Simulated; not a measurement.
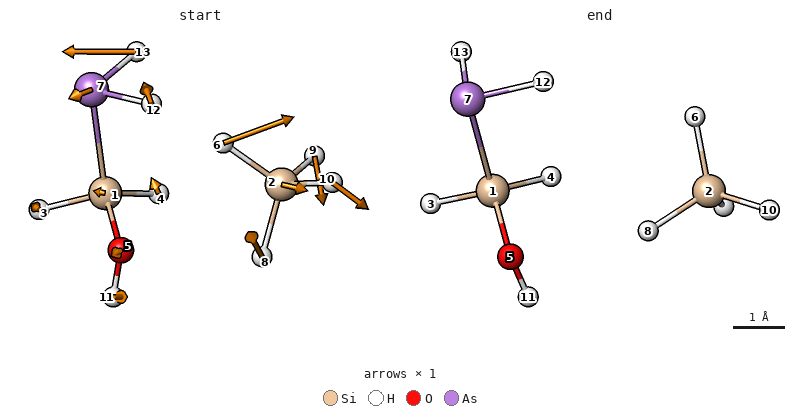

The structure of Si₂AsH₉O before (left) and after (right) a relaxation, at one scale. The orange arrows give the displacements, at their true length.

A ball-and-stick model, seen face on.

The run was meant to prepare an end point of a later path (reaction) calculation, from a guessed geometry; whether the relaxed structure still is that end point isn't judged here.

Computed with RKS PBE/def2-SVP. Settings: no spin polarisation; force threshold 0.03 eV/Å; at most 50 steps.

Question: Summarise the run.

Answer: The largest moves after the best rigid fit, 1.51 Å, are those of H6 and H13. Largest moves by element: H 1.51 Å, As 0.62 Å, Si 0.57 Å, O 0.35 Å. Near-neighbour distances that change, for instance: Si1–As7 2.323 → 2.379 Å, Si2–H6 1.455 → 1.504 Å, As7–H12 1.534 → 1.542 Å, Si1–H3 1.515 → 1.510 Å. Bond angles that change, for instance: Si1–As7–H13 93.4° → 89.5°, H6–Si2–H8 111.7° → 109.4°, Si1–O5–H11 113.3° → 115.5°. Among other motions, groups turn about Si1–As7 by about 45°, Si1–O5 by about 25°. Over 22 accepted moves (24 points after the start) the energy falls by 6.38 kcal/mol. Largest force component: 1.1 eV/Å at the start, 0.023 eV/Å at the end. The line search rejected the trial steps at points 11, 18 of the run, counted from 0. The forces were under the threshold at step 20 (counted from 0), but the run went on from there.

The PBE/def2-SVP relaxation behind this (13 atoms in its input) took 61 s of wall time on 4 threads of Arm Neoverse N1, with a peak memory of 0.19 GiB. The command was `dft run input.yaml --threads 4 --pin off --max-ram 5120MiB --backend cpu --events-out ev --progress --plain --runs-dir out`. The host was shared with other jobs. The program was a development build.
